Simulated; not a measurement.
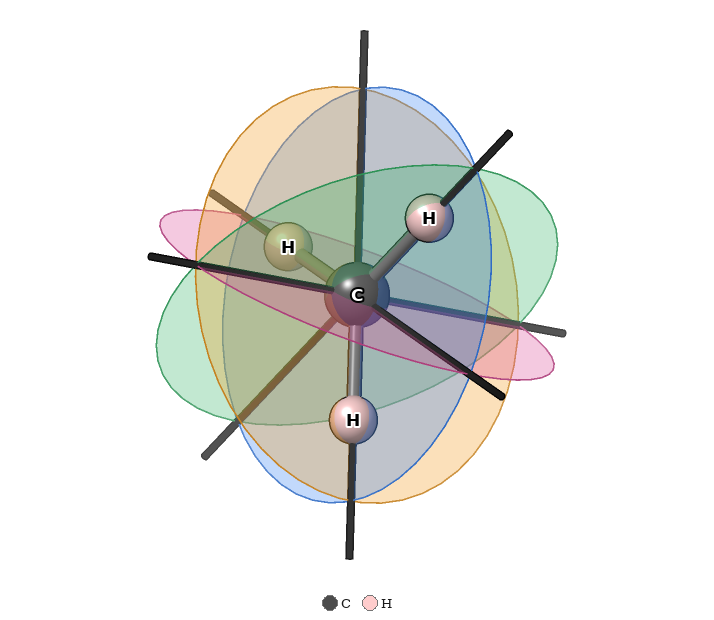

All proper rotation axes (lines) and mirror planes (discs) of the structure are drawn in. Atoms fade into the background with distance from the viewer. The species is neutral and a spin doublet. Computed geometry: PBE0-D4/def2-TZVP optimisation.

Question: Name the symmetry elements and the point group.

Answer: It has 1 C3 axis, 3 C2 axes, 1 S3 axis and 4 mirror planes. Point group D3h. The group has 12 operations. The geometry is achiral, and symmetry forbids a dipole moment.

Timing: the PBE0-D4/def2-TZVP relaxation behind this (4 atoms in its input) needed 2.1 s (wall time) on 2 threads (processor not recorded). The program was a development build.
